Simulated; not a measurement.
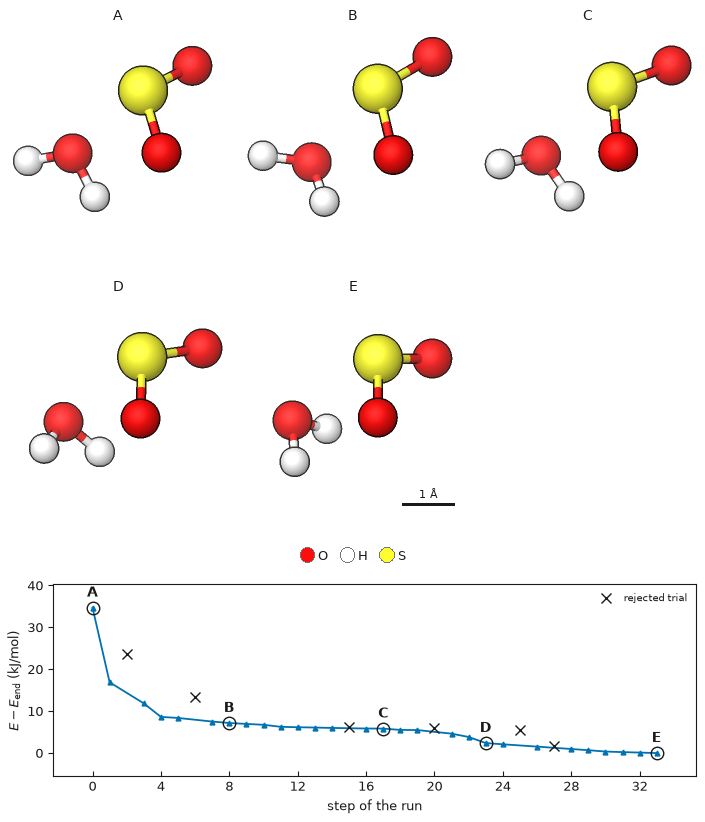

Frames of a relaxation of H2SO3 (coarse preliminary run), marked on the history of the run. Style: ball-and-stick. Shown from a free direction.

These are results of RKS PBE-D4/def2-SVP, not measurements. (force threshold 0.03 eV/Å; at most 250 steps)

Question: What happens along the run?

Answer: The largest move after the best rigid fit is that of an H atom, 1.20 Å. Largest moves by element: H 1.20 Å, O 0.46 Å, S 0.05 Å. Among the contacts that change: O–S 2.370 → 2.582 Å, O–S 1.441 → 1.488 Å, H–O 0.963 → 0.978 Å. Bond angles that change, for instance: H–O–H 108.4° → 102.9°. The energy falls by 34.7 kJ/mol in 27 accepted moves (33 points after the start). Largest force component: 3 eV/Å at the start, 0.01 eV/Å at the end. The line search rejected the trial steps at points 2, 6, 15, 20, 25, 27 of the run. Cost: 14 s on 4 threads of Arm Neoverse V2, on a shared host. From step 0 to 8: an O atom moves most (0.41 Å), energy −27.5 kJ/mol. From step 8 to 17: an H atom moves most (0.39 Å), energy −1.33 kJ/mol. From step 17 to 23: H atoms move most (0.47 Å), energy −3.45 kJ/mol. From step 23 to 33: an H atom moves most (0.37 Å), energy −2.39 kJ/mol.

```
step  E − E(0), kJ/mol  largest force component, eV/Å      note
   0              0.00                         2.9918          
   1            -17.81                         1.1866          
   2            -11.01                         2.7243  rejected
   3            -22.85                         0.8775          
   4            -26.07                         0.3001          
   5            -26.32                         0.2559          
   6            -21.44                         1.7730  rejected
   7            -27.18                         0.5110          
   8            -27.53                         0.6488          
   9            -27.75                         0.2916          
  10            -27.95                         0.3849          
  11            -28.43                         0.1545          
  12            -28.54                         0.1578          
  14            -28.71                         0.0401          
  15            -28.43                         0.5032  rejected
  16            -28.84                         0.0313          
  17            -28.87                         0.3308          
  18            -29.18                         0.1619          
  20            -28.83                         0.9777  rejected
  21            -30.07                         0.2400          
  22            -30.86                         0.2446          
  23            -32.32                         0.1175          
  25            -29.14                         1.5635  rejected
  26            -33.16                         0.1402          
  27            -32.92                         0.6788  rejected
  28            -33.73                         0.1944          
  29            -34.02                         0.1802          
  31            -34.47                         0.1398          
  32            -34.59                         0.2008          
  33            -34.70                         0.0104
```

Limits of the set-up: the start holds two separate molecules, 2.4 Å apart at their closest, whose relative position is a soft coordinate.
